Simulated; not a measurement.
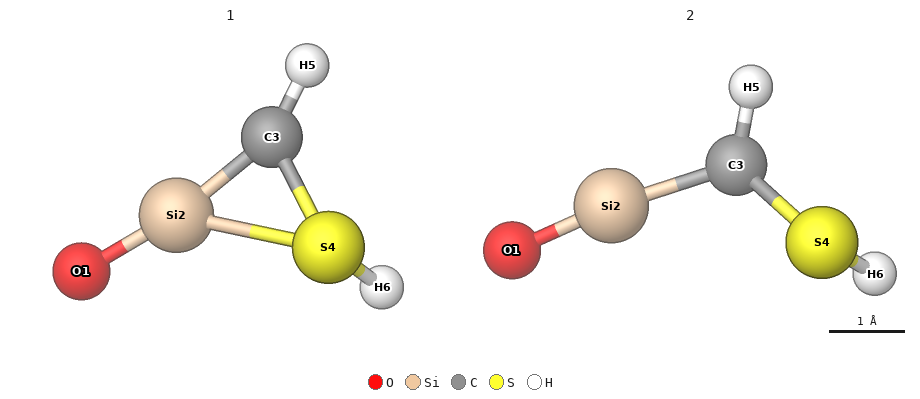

Two geometries of CH2OSSi, drawn at one scale. One is the start of a relaxation, the other its converged end. Style: ball-and-stick. Shown at a tilt.

Computed with RKS PBE0-D4/def2-TZVP. Set-up: force threshold 0.005 eV/Å; at most 200 steps.

Q: Which of the two is the end point?

A: Structure 1 is the relaxed one. After 13 geometry steps the energy has fallen by 0.413 eV. The largest force component goes from 2 to 0.0042 eV/Å. The largest moves after the best rigid fit, 0.49 Å, are those of O1 and H6. Largest moves by element: O 0.49 Å, H 0.49 Å, S 0.47 Å, C 0.41 Å, Si 0.36 Å. Among the contacts that change: Si2–S4 3.065 → 2.279 Å, Si2–C3 1.770 → 1.675 Å, C3–S4 1.827 → 1.799 Å, S4–H6 1.337 → 1.364 Å. Among the angles between lasting bonds that change: Si2–C3–H5 118.7° → 154.0°, Si2–C3–S4 116.9° → 81.9°, S4–C3–H5 110.5° → 124.0°.

The PBE0-D4/def2-TZVP relaxation behind this (6 atoms in its input) needed 71 s (wall time) on 2 threads of Arm Neoverse N1. Command: `dft run in.yaml --threads 2 --pin off --events-out ev --progress --plain --max-ram 4352MiB`. The host was shared with other jobs. The program was a development build.
